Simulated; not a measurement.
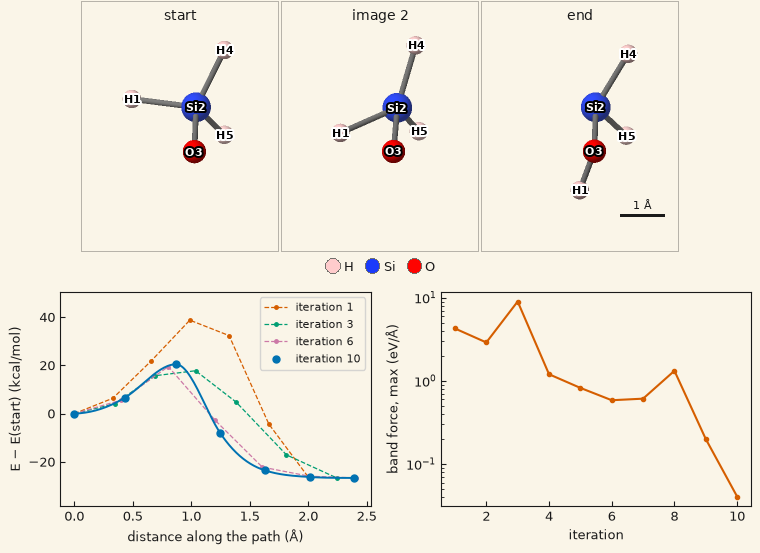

A search for the minimum-energy path of SiH₃O (multiplicity 2) by the nudged elastic band. Images are numbered from 0 (start) to 6 (end). The plot follows the band through its iterations. The picture is a ball-and-stick view, seen from a free direction.

Method: UKS PBE0-D4/def2-SVP. Run with 5 movable images; climbing image.

**Judge this run.**

The run is converged, with reservations. The band converged in 10 iterations. The largest component of the band force went from 4.3 to 0.041 eV/Å. The climbing image converged on the top of the path. Its curvatures weren't checked. The largest force component is 0.53 eV/Å at the start and 0.50 eV/Å at the end; unless such forces sit on atoms held in place, that end is no minimum, and the barrier measured from it can be far off. The first iteration put the highest image at 38.8 kcal/mol. Forward barrier 20.5 kcal/mol, backward barrier 47.1 kcal/mol, with image 2 at the top; the reaction energy is −26.7 kcal/mol.

The run took 53 s on 2 threads of Arm Neoverse V1 (shared host).
